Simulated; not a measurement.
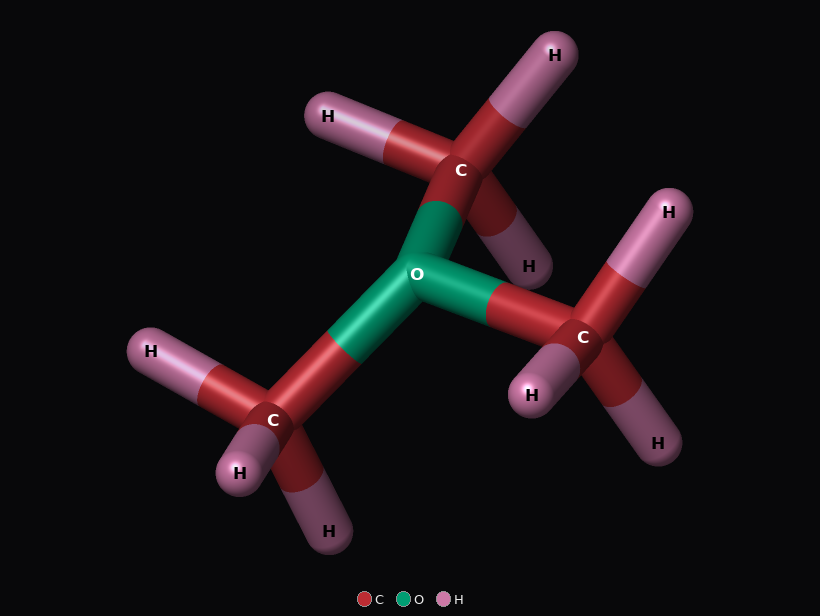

Starting geometry of the run.

Input file:

```yaml
crystal:
  periodic: [false, false, false]
  atoms:
    - {symbol: C, position_ang: [-0.494743, 1.015485, -0.855295]}
    - {symbol: O, position_ang: [-0.350697, -0.022162, 0.167625]}
    - {symbol: C, position_ang: [0.557343, 0.342247, 1.256911]}
    - {symbol: C, position_ang: [-0.115553, -1.361088, -0.376290]}
    - {symbol: H, position_ang: [-1.282258, 0.680502, -1.524852]}
    - {symbol: H, position_ang: [-0.790362, 1.922213, -0.334576]}
    - {symbol: H, position_ang: [0.455934, 1.137450, -1.375369]}
    - {symbol: H, position_ang: [0.198736, 1.288343, 1.653145]}
    - {symbol: H, position_ang: [1.570912, 0.424866, 0.863222]}
    - {symbol: H, position_ang: [0.475525, -0.444335, 2.002088]}
    - {symbol: H, position_ang: [-0.924499, -1.555926, -1.075105]}
    - {symbol: H, position_ang: [-0.158574, -2.047172, 0.465215]}
    - {symbol: H, position_ang: [0.858235, -1.380423, -0.866698]}
basis:
  gaussian: {orbitals: def2-SVP}
total_charge: 1
hamiltonian: {xc: {name: BLYP}, dispersion: d3bj}
md: {timestep: 0.5 fs, n_steps: 30, ensemble: nvt_nose_hoover, temperature: 500, initial_velocities: maxwell_boltzmann, seed: 950}
```

Command:

```sh
dft run in.yaml --threads 2 --pin off --events-out ev --progress --plain --max-ram 32768MiB --backend cpu
```

What the program printed (its end):

```
mean field -5289.76058435 eV, -194.3951159464 hartree, gradient 2.6e-5 eV, S^2 0.000000; 1 other end points of the search recorded, 0 dependent functions left out
the calculation of the forces begins
reference -5289.76092568 eV, -194.3951284899 hartree; 17, 17 occupied and 84, 84 virtual orbitals, 1139 factors
md step    30: t =    15.00 fs  T =   320.4 K  F+E_penalty+E_count = -5290.19548730 eV  E_kin = 0.455498 eV  conserved = -5289.74323456 eV  (28 SCF iters)
Total energy: -5290.19582863 eV, -194.4111108786 hartree
Atom 0 at    -0.465936     1.058652    -0.884367 Å, force    -0.324745    -0.261893    -0.301846 eV/Å
Atom 1 at    -0.374769    -0.021007     0.174748 Å, force     0.545385    -0.143395    -0.444093 eV/Å
Atom 2 at     0.549304     0.353461     1.291713 Å, force     0.088233    -1.389628     1.047154 eV/Å
Atom 3 at    -0.115196    -1.412007    -0.395886 Å, force    -0.951608    -0.280233    -0.072875 eV/Å
Atom 4 at    -1.202503     0.659103    -1.666537 Å, force     0.587509     0.702608     1.012109 eV/Å
Atom 5 at    -0.768069     1.963655    -0.297199 Å, force    -0.199660    -0.392480    -0.654283 eV/Å
Atom 6 at     0.543805     1.209530    -1.345582 Å, force    -0.310975    -0.143752     0.228047 eV/Å
Atom 7 at     0.160105     1.308794     1.678315 Å, force     0.351703     0.210948    -0.149920 eV/Å
Atom 8 at     1.604909     0.323813     0.896086 Å, force    -0.606417     0.379521     0.348098 eV/Å
Atom 9 at     0.408736    -0.432765     2.134878 Å, force     0.139905     0.929579    -1.271312 eV/Å
Atom 10 at    -1.185734    -1.791775    -0.669572 Å, force     1.758563     0.259962     0.529497 eV/Å
Atom 11 at     0.432286    -1.952718     0.432287 Å, force    -0.764045     0.086924    -0.717547 eV/Å
Atom 12 at     0.540473    -1.321714    -1.303435 Å, force    -0.313849     0.041838     0.446970 eV/Å
Dipole moment:     0.126911    -0.012012    -0.065235 e Å
```

The run converged.

The run behind this (13 atoms in its input) needed 1.8 min of wall time on 2 threads (processor not recorded). The program was a development build.
